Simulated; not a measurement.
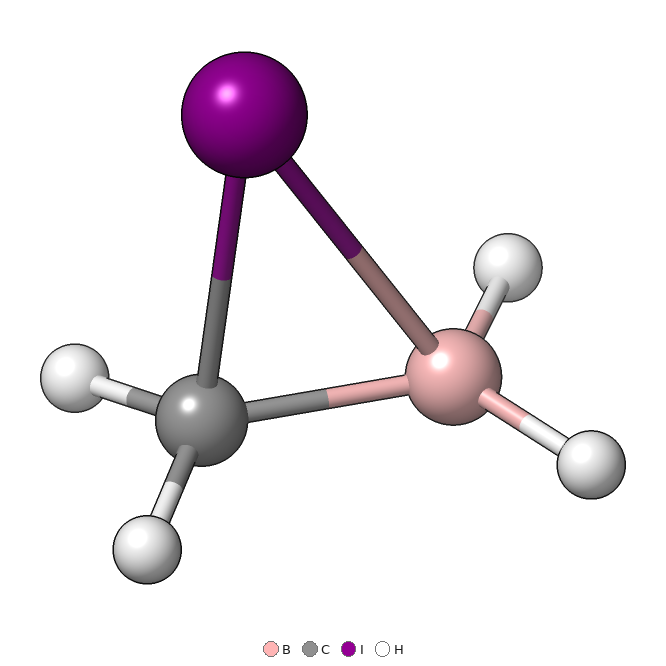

The computed structure is the end point of a PBE-D4/def2-SVP optimisation. No frequency run is at hand to confirm it as a minimum. Level of theory: RKS PBE-D4/def2-SVP, core potentials on I.

Estimate the dispersion correction.

Answer. −12.7 kJ/mol.

Give the dipole moment at this level.

Answer. 1.58 D.

The run behind this (7 atoms in its input) took 8 s on 2 threads of Arm Neoverse V1. The host was shared, so the time is rough. The program was a development build.
